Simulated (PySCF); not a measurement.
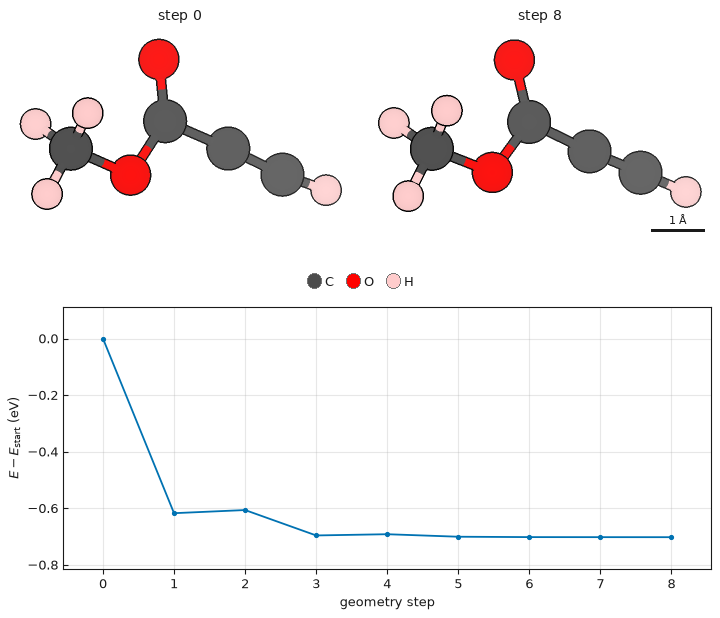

First and last geometry of a relaxation of C4H4O2, with the history of the run. A ball-and-stick model, seen at a tilt.

The start comes from MMFF94s. Its atoms were then displaced at random by about 0.03 Å.

The calculation used PBE0-D3(BJ)/def2-SVP geometry optimisation, gas phase in PySCF. 

> Read the history and describe the run.

It converged. Over 8 geometry steps the energy falls by 0.702 eV. The atom that moves furthest after the best rigid fit is an O atom (0.10 Å). Largest moves by element: O 0.10 Å, C 0.08 Å, H 0.07 Å. Among the contacts that change: C–C 1.284 → 1.210 Å, C–H 1.031 → 1.075 Å, C–C 1.484 → 1.453 Å, C–O 1.175 → 1.202 Å. Among the angles between lasting bonds that change: O–C–O 136.0° → 124.6°, C–C–O 114.2° → 124.2°, H–C–H 103.9° → 110.4°.

Run time: the PBE0-D3(BJ)/def2-SVP geometry optimisation behind this (10 atoms in its input) needed 27 s on one thread of Intel Xeon Platinum 8488C, with a peak memory of 0.41 GiB. The host was shared with other jobs.
